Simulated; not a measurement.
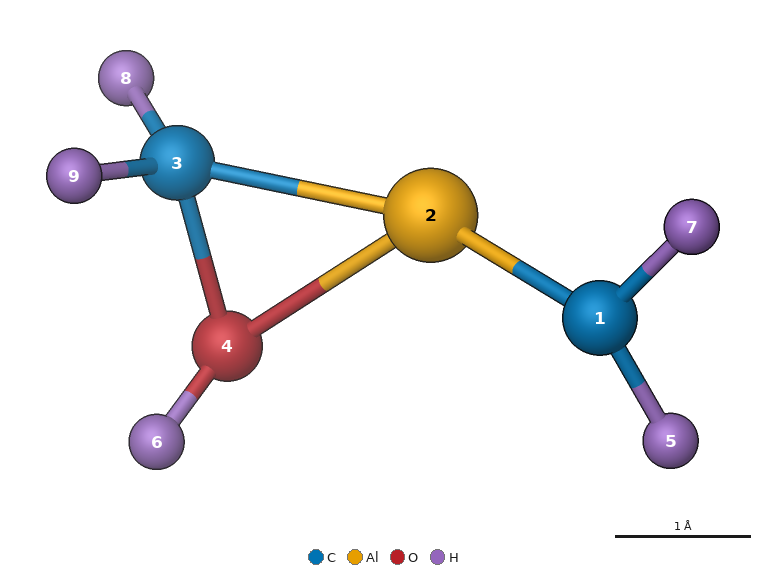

The computed structure is the end point of a PBE-D4/def2-SVP optimisation. No frequency run is at hand to confirm it as a minimum.

List the bonds and their lengths.

```csv
bond,length (Å)
C1–Al2,1.830
C1–H5,1.108
C1–H7,1.108
Al2–C3,1.961
Al2–O4,2.033
C3–O4,1.516
C3–H8,1.106
C3–H9,1.107
O4–H6,0.977
```

Timing: the run behind this (9 atoms in its input) took 18 s (wall time) on 2 threads of Intel Xeon Platinum 8488C. The host was shared with other jobs. The program was a development build.
